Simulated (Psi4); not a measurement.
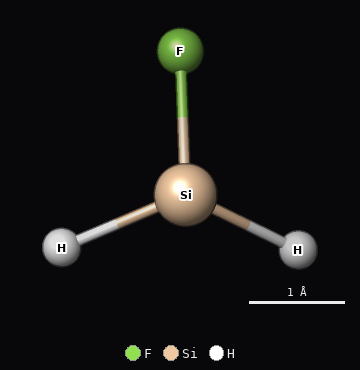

**Figure 1.** The structure (ball-and-stick view, seen on its broad side).

# Field calculation of SiH$_{2}$F (part 1 of 2)

System: SiH$_{2}$F, multiplicity 2, SMILES F[SiH2].
Method: MP2/CBS, UHF, in an applied electric field (Psi4 1.11).

The geometry comes from this level: GFN2-xTB.

## Input file (fh2si.py)
```python
import psi4

psi4.set_memory('1600 MB')
psi4.set_num_threads(1)
psi4.set_output_file('psi4.out', False)

with open('fh2si.xyz') as f:
    atoms = ''.join(f.readlines()[2:])
m = psi4.geometry('0 2\n' + atoms + 'symmetry c1\nno_reorient\nno_com')

psi4.set_options({
    'reference': 'uhf',
    'freeze_core': True,
    'perturb_h': True,
    'perturb_with': 'dipole',
    'perturb_dipole': [0.0, 0.02, 0.0],
    'df_basis_mp2': 'cc-pvtz-ri',
    'cachelevel': 1,
})

energy_value = psi4.energy("mp2/jun-cc-pv[tq]z", molecule=m)
print(f'mp2/jun-cc-pv[tq]z energy: {energy_value:.10f} Eh')
```

## File fh2si.xyz
```
4
FH2Si
F      1.205590     0.647540    -0.425510
Si    -0.122150    -0.264920    -0.246870
H     -1.219930     0.678520    -0.261640
H      0.136490    -1.061140     0.934020
```

Run on 1 thread of Intel Xeon (Granite Rapids), 16 GiB of memory available, shared host.

Launch command:
```bash
python fh2si.py
```

## The program's output
```
Psi4 1.11 release

  //>>>>>>>>>>>>>>>>>>>>>>>>>>>>>>>>>>>//
  //          CBS Computations         //
  //<<<<<<<<<<<<<<<<<<<<<<<<<<<<<<<<<<<//

    -----------------------------------------------------------------------
                               Psi4 1.11 release

    h
    h
    h

    -----------------------------------------------------------------------

    Memory:     1.5 GiB
    Threads:    1
                ecpint, einsums, f̶o̶r̶t̶e̶, gauxc, gcp, g̶d̶m̶a̶, geometric, g̶p̶u̶_̶d̶f̶c̶c̶,
                i̶n̶t̶e̶g̶r̶a̶t̶o̶r̶x̶x̶, i̶p̶i̶, libefp, m̶d̶i̶, m̶p̶2̶d̶, m̶r̶c̶c̶, ooo,
                o̶p̶e̶n̶f̶e̶r̶m̶i̶o̶n̶p̶s̶i̶4̶, pcmsolver, p̶s̶i̶4̶f̶o̶c̶k̶c̶i̶, p̶s̶i̶x̶a̶s̶,
                p̶y̶e̶i̶n̶s̶u̶m̶s̶, r̶e̶s̶p̶, s̶i̶m̶i̶n̶t̶, s̶n̶s̶m̶p̶2̶,
                v̶2̶r̶d̶m̶_̶c̶a̶s̶s̶c̶f̶

    SCF Algorithm Type (re)set to DF.

   => Loading Basis Set <=

    Name: JUN-CC-PVQZ
    Role: ORBITAL
    Keyword: BASIS

         ---------------------------------------------------------
                                   SCF
                              UHF Reference
                        1 Threads,   1525 MiB Core
         ---------------------------------------------------------

  ==> Geometry <==

    Molecular point group: c1
    Full point group: C1

    Geometry (in Bohr), charge = 0, multiplicity = 2:

       Center              X                  Y                   Z               Mass
    ------------   -----------------  -----------------  -----------------  -----------------
         F            2.278234919591     1.223673255279    -0.804097363644    18.998403162730
         SI          -0.230830046225    -0.500626245156    -0.466516688592    27.976926534650
         H           -2.305333592230     1.282216970646    -0.494427943465     1.007825032230
         H            0.257928718864    -2.005263980768     1.765041995700     1.007825032230

  Running in c1 symmetry.

  Rotational constants: A =      2.53236  B =      0.38588  C =      0.38314 [cm^-1]
  Rotational constants: A =  75918.36834  B =  11568.29731  C =  11486.33968 [MHz]
  Nuclear repulsion =   55.565082169919421

  Charge       = 0
  Multiplicity = 2
  Electrons    = 25
  Nalpha       = 13
  Nbeta        = 12

  ==> Algorithm <==

  SCF Algorithm Type is DF.
  DIIS enabled.
  MOM disabled.
  Fractional occupation disabled.
  Guess Type is SAD.
  Energy threshold   = 1.00e-08
  Density threshold  = 1.00e-08
  Integral threshold = 1.00e-12

  ==> Primary Basis <==

  Basis Set: JUN-CC-PVQZ
    Blend: JUN-CC-PVQZ
    Number of shells: 60
    Number of basis functions: 206
    Number of Cartesian functions: 254
    Spherical Harmonics?: true
    Max angular momentum: 4

   => Loading Basis Set <=

    Name: (JUN-CC-PVQZ AUX)
    Role: JKFIT
    Keyword: DF_BASIS_SCF

  ==> Integral Setup <==

  DFHelper Memory: AOs need 0.140 GiB; user supplied 1.118 GiB.
  SCF_SUBTYPE=INCORE selected. In-core MEM_DF algorithm will be used.
  Using in-core AOs.

  ==> MemDFJK: Density-Fitted J/K Matrices <==

    J tasked:                   Yes
    K tasked:                   Yes
    wK tasked:                   No
    Memory [MiB]:              1144
    Algorithm:                 Core
    Schwarz Cutoff:           1E-12
    Mask sparsity (%):       0.5938
    Fitting Condition:        1E-10

   => Auxiliary Basis Set <=

  Basis Set: (JUN-CC-PVQZ AUX)
    Blend: JUN-CC-PVQZ-JKFIT
    Number of shells: 104
    Number of basis functions: 406
    Number of Cartesian functions: 535
    Spherical Harmonics?: true
    Max angular momentum: 5

  Perturbing V by 0.020000 mu(y).
  Minimum eigenvalue in the overlap matrix is 1.3017833351E-04.
  Reciprocal condition number of the overlap matrix is 1.8417430464E-05.
    Using symmetric orthogonalization.

  ==> Pre-Iterations <==

  SCF Guess: Superposition of Atomic Densities via on-the-fly atomic UHF (no occupation information).

   -------------------------
    Irrep   Nso     Nmo
   -------------------------
     A        206     206
   -------------------------
    Total     206     206
   -------------------------

  ==> Iterations <==

                           Total Energy        Delta E     RMS |[F,P]|

   @DF-UHF iter SAD:  -388.89440420350195   -3.88894e+02   0.00000e+00
   @DF-UHF iter   1:  -389.57184334260586   -6.77439e-01   1.65264e-03 DIIS/ADIIS
   @DF-UHF iter   2:  -389.60905689298880   -3.72136e-02   1.14440e-03 DIIS/ADIIS
   @DF-UHF iter   3:  -389.62464871388045   -1.55918e-02   1.49520e-04 DIIS/ADIIS
   @DF-UHF iter   4:  -389.62638315767975   -1.73444e-03   4.94358e-05 DIIS
   @DF-UHF iter   5:  -389.62665713624165   -2.73979e-04   1.67112e-05 DIIS
   @DF-UHF iter   6:  -389.62669103876692   -3.39025e-05   5.62034e-06 DIIS
   @DF-UHF iter   7:  -389.62669434578396   -3.30702e-06   2.37848e-06 DIIS
   @DF-UHF iter   8:  -389.62669494460550   -5.98822e-07   6.59257e-07 DIIS
   @DF-UHF iter   9:  -389.62669498356104   -3.89555e-08   1.92701e-07 DIIS
   @DF-UHF iter  10:  -389.62669498667401   -3.11297e-09   6.32317e-08 DIIS
   @DF-UHF iter  11:  -389.62669498703713   -3.63116e-10   2.24061e-08 DIIS
   @DF-UHF iter  12:  -389.62669498708777   -5.06475e-11   6.73724e-09 DIIS
  Energy and wave function converged.

  ==> Post-Iterations <==

   @Spin Contamination Metric:   3.979639883E-03
   @S^2 Expected:                7.500000000E-01
   @S^2 Observed:                7.539796399E-01
   @S   Expected:                5.000000000E-01
   @S   Observed:                5.000000000E-01

    Orbital Energies [Eh]
    ---------------------

    Alpha Occupied:

       1A    -68.816717     2A    -26.289568     3A     -6.163198
       4A     -4.275121     5A     -4.266423     6A     -4.265117
       7A     -1.591772     8A     -0.781256     9A     -0.680532
      10A     -0.676407    11A     -0.630980    12A     -0.507170
      13A     -0.337404

    Alpha Virtual:

      14A     -0.032247    15A      0.021313    16A      0.028170
      17A      0.093950    18A      0.106240    19A      0.118024
      20A      0.125311    21A      0.137439    22A      0.150129
      23A      0.166791    24A      0.194001    25A      0.217739
      26A      0.221018    27A      0.229856    28A      0.232722
      29A      0.268467    30A      0.284598    31A      0.310802
      32A      0.324696    33A      0.333343    34A      0.337985
      35A      0.343625    36A      0.346968    37A      0.365195
      38A      0.368621    39A      0.376654    40A      0.429965
      41A      0.443357    42A      0.477855    43A      0.483968
      44A      0.489641    45A      0.608768    46A      0.678829
      47A      0.699714    48A      0.738539    49A      0.743314
      50A      0.762908    51A      0.788965    52A      0.800534
      53A      0.824978    54A      0.842425    55A      0.869226
      56A      0.905729    57A      0.923591    58A      0.927794
      59A      0.942956    60A      0.964593    61A      0.991236
      62A      1.005716    63A      1.024862    64A      1.044080
      65A      1.072910    66A      1.084568    67A      1.110275
      68A      1.113373    69A      1.137091    70A      1.176204
      71A      1.230805    72A      1.316785    73A      1.367080
      74A      1.401035    75A      1.482211    76A      1.521071
      77A      1.554073    78A      1.856397    79A      1.905204
      80A      1.946449    81A      1.949176    82A      1.965061
      83A      1.997725    84A      2.006596    85A      2.039112
      86A      2.077463    87A      2.121923    88A      2.175306
      89A      2.176255    90A      2.219463    91A      2.233946
      92A      2.264269    93A      2.269027    94A      2.292051
      95A      2.325754    96A      2.346055    97A      2.355340
      98A      2.363727    99A      2.368212   100A      2.376263
     101A      2.410425   102A      2.434868   103A      2.529272
     104A      2.543370   105A      2.603493   106A      2.619791
     107A      2.643681   108A      2.675583   109A      2.706698
     110A      2.729322   111A      2.767490   112A      2.818451
     113A      2.886766   114A      2.938042   115A      2.970660
     116A      2.991666   117A      3.082482   118A      3.105383
     119A      3.129572   120A      3.232386   121A      3.344749
     122A      3.466816   123A      3.477804   124A      3.503464
     125A      3.531969   126A      3.588164   127A      3.669239
     128A      3.808091   129A      3.876128   130A      3.993040
     131A      4.111478   132A      4.322667   133A      5.550852
     134A      5.559511   135A      5.656209   136A      5.682249
     137A      5.687979   138A      5.805578   139A      5.833767
     140A      5.854184   141A      5.869107   142A      5.987285
     143A      6.052914   144A      6.103830   145A      6.142629
     146A      6.182983   147A      6.213386   148A      6.281581
     149A      6.308323   150A      6.390315   151A      6.455327
     152A      6.492517   153A      6.675483   154A      6.745694
     155A      6.755399   156A      6.789471   157A      6.815963
     158A      6.821720   159A      7.006148   160A      7.062804
     161A      7.865740   162A      7.943139   163A      8.170568
     164A      8.225330   165A      8.263177   166A      8.311544
     167A      8.365588   168A      8.384631   169A      8.444551
     170A      8.494275   171A      8.513734   172A      8.532379
     173A      8.983195   174A      9.011059   175A      9.042162
     176A      9.113281   177A      9.439475   178A      9.477851
     179A      9.557695   180A     10.780225   181A     11.966163
     182A     11.970247   183A     11.971406   184A     11.974242
     185A     11.983955   186A     12.046851   187A     12.071046
     188A     12.189767   189A     12.217508   190A     12.982832
     191A     13.317427   192A     13.400017   193A     14.715927
     194A     15.879063   195A     15.886670   196A     15.971053
     197A     15.971502   198A     16.069924   199A     16.129737
     200A     16.283568   201A     16.821472   202A     16.826697
     203A     17.055668   204A     17.091595   205A     17.232607
     206A     54.799826

    Beta Occupied:

       1A    -68.810600     2A    -26.286648     3A     -6.153401
       4A     -4.262570     5A     -4.261300     6A     -4.252599
       7A     -1.584003     8A     -0.759737     9A     -0.673474
      10A     -0.657922    11A     -0.604182    12A     -0.494970

    Beta Virtual:

      13A     -0.032017    14A      0.016332    15A      0.027110
      16A      0.071523    17A      0.099655    18A      0.114520
      19A      0.123296    20A      0.136316    21A      0.141903
      22A      0.153092    23A      0.172242    24A      0.203857
      25A      0.223579    26A      0.228636    27A      0.236204
      28A      0.241789    29A      0.281019    30A      0.311796
      31A      0.327161    32A      0.336214    33A      0.342565
      34A      0.347124    35A      0.349619    36A      0.352730
      37A      0.372356    38A      0.379503    39A      0.397655
      40A      0.443872    41A      0.449373    42A      0.487790
      43A      0.492191    44A      0.502993    45A      0.626052
      46A      0.683373    47A      0.708578    48A      0.745895
      49A      0.752349    50A      0.770604    51A      0.796434
      52A      0.805721    53A      0.835274    54A      0.855530
      55A      0.882549    56A      0.916013    57A      0.930574
      58A      0.943002    59A      0.964506    60A      0.980412
      61A      1.009192    62A      1.020494    63A      1.046306
      64A      1.061458    65A      1.077693    66A      1.097954
      67A      1.116361    68A      1.125897    69A      1.142320
      70A      1.186491    71A      1.242621    72A      1.325842
      73A      1.379323    74A      1.402827    75A      1.498234
      76A      1.526633    77A      1.568321    78A      1.861323
      79A      1.910538    80A      1.950354    81A      1.952210
      82A      1.969983    83A      2.003895    84A      2.011295
      85A      2.040486    86A      2.086061    87A      2.126722
      88A      2.178286    89A      2.185313    90A      2.227774
      91A      2.242534    92A      2.276690    93A      2.281003
      94A      2.302592    95A      2.336720    96A      2.357539
      97A      2.358833    98A      2.374781    99A      2.385357
     100A      2.392598   101A      2.422310   102A      2.444909
     103A      2.535376   104A      2.553640   105A      2.611385
     106A      2.627257   107A      2.652046   108A      2.682068
     109A      2.716986   110A      2.738822   111A      2.774634
     112A      2.827159   113A      2.893069   114A      2.946629
     115A      2.975998   116A      2.995405   117A      3.090049
     118A      3.110699   119A      3.134038   120A      3.238985
     121A      3.348886   122A      3.473337   123A      3.479701
     124A      3.508847   125A      3.537012   126A      3.591217
     127A      3.674631   128A      3.812820   129A      3.878271
     130A      3.999865   131A      4.113093   132A      4.325091
     133A      5.551958   134A      5.560869   135A      5.659018
     136A      5.683367   137A      5.689084   138A      5.807985
     139A      5.835394   140A      5.858015   141A      5.872392
     142A      5.990864   143A      6.058948   144A      6.105464
     145A      6.144923   146A      6.185773   147A      6.215367
     148A      6.283121   149A      6.310586   150A      6.394872
     151A      6.458607   152A      6.494507   153A      6.677724
     154A      6.747021   155A      6.757742   156A      6.791355
     157A      6.820215   158A      6.825447   159A      7.012599
     160A      7.064424   161A      7.868853   162A      7.947045
     163A      8.173843   164A      8.228241   165A      8.266106
     166A      8.314403   167A      8.368155   168A      8.386437
     169A      8.446973   170A      8.496104   171A      8.516280
     172A      8.534075   173A      8.985599   174A      9.013237
     175A      9.043997   176A      9.114912   177A      9.441195
     178A      9.479673   179A      9.561745   180A     10.783616
     181A     11.967655   182A     11.971522   183A     11.972544
     184A     11.975557   185A     11.985183   186A     12.048080
     187A     12.072111   188A     12.191297   189A     12.218079
     190A     12.987780   191A     13.322934   192A     13.401286
     193A     14.718820   194A     15.881771   195A     15.889582
     196A     15.973045   197A     15.973890   198A     16.072910
     199A     16.130806   200A     16.285512   201A     16.824896
     202A     16.830382   203A     17.059701   204A     17.092793
     205A     17.234908   206A     54.801619

    Final Occupation by Irrep:
              A
    DOCC [    12 ]
    SOCC [     1 ]
    NA   [    13 ]
    NB   [    12 ]

  @DF-UHF Final Energy:  -389.62669498708777

   => Energetics <=

    Nuclear Repulsion Energy =             55.5650821699194211
    One-Electron Energy =                -652.3004839242064463
    Two-Electron Energy =                 207.1087067671993509
    Total Energy =                       -389.6266949870877170

  UHF NO Occupations:
  HONO-2 :   11  A 1.9997781
  HONO-1 :   12  A 1.9983728
  HONO-0 :   13  A 1.0000000
  LUNO+0 :   14  A 0.0016272
  LUNO+1 :   15  A 0.0002219
  LUNO+2 :   16  A 0.0001092
  LUNO+3 :   17  A 0.0000180

Computation Completed

Properties will be evaluated at   0.000000,   0.000000,   0.000000 [a0]

Properties computed using the SCF density matrix

 Multipole Moments:

 ------------------------------------------------------------------------------------
     Multipole            Electronic (a.u.)      Nuclear  (a.u.)        Total (a.u.)
 ------------------------------------------------------------------------------------

 L = 1.  Multiply by 2.5417464519 to convert [e a0] to [Debye]
 Dipole X            :        -15.7334218           15.2250888           -0.5083331
 Dipole Y            :         -4.1741738            3.2812449           -0.8929289
 Dipole Z            :         12.6655415          -12.4974959            0.1680457
 Magnitude           :                                                    1.0411359

 ------------------------------------------------------------------------------------

	total time  =          3 seconds =       0.05 minutes

  //>>>>>>>>>>>>>>>>>>>>>>>>>>>>>>>>>>>//
  //               DFMP2               //
  //<<<<<<<<<<<<<<<<<<<<<<<<<<<<<<<<<<<//

   => Loading Basis Set <=

    Name: CC-PVTZ-RI
    Role: RIFIT
    Keyword: DF_BASIS_MP2
```

The Psi4 run behind this (4 atoms in its input) took 6.6 s of wall time on one thread of Intel Xeon 6975P-C (Granite Rapids). The machine was shared with other jobs, which can slow a run.
